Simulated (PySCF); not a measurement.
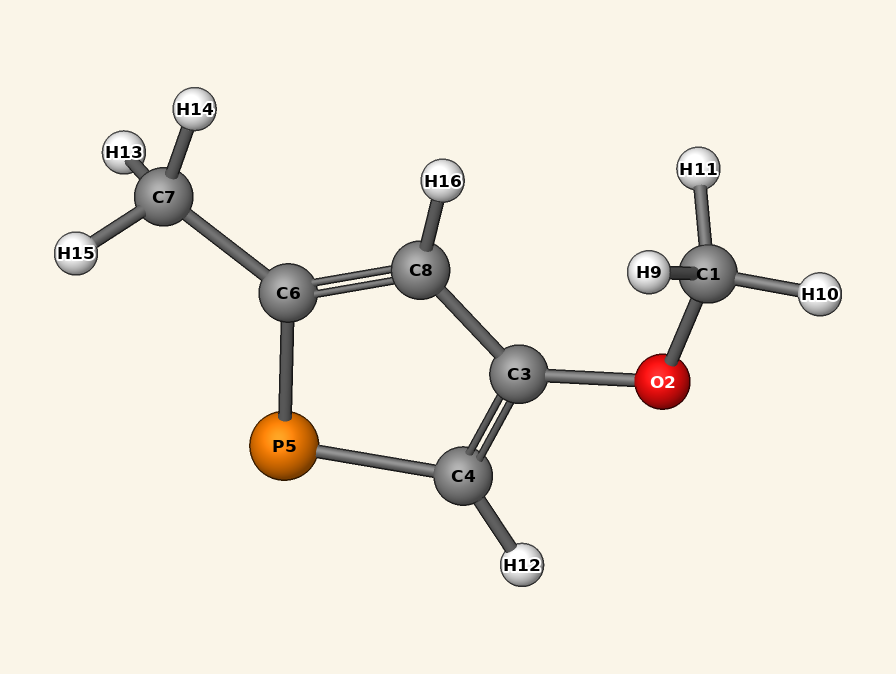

The questions are on isotropic NMR shieldings of the C atoms. Charge −1, singlet. Geometry: an end point of a reaction path computed with GFN2-xTB. Properties computed with GIAO PBE0/pcSseg-1 NMR shielding, non-relativistic, gas phase (PySCF 2.14.0).

List the isotropic NMR shieldings of the C atoms.

```tsv
atom	σ (ppm)
C1	130.0
C3	35.2
C4	75.4
C6	43.9
C7	162.9
C8	87.0
```

The PBE0/pcSseg-1 NMR shielding run behind this (16 atoms in its input) took 27 s (wall time) on one thread of Intel Xeon Platinum 8488C, with a peak memory of 0.85 GiB. The host was shared with other jobs.
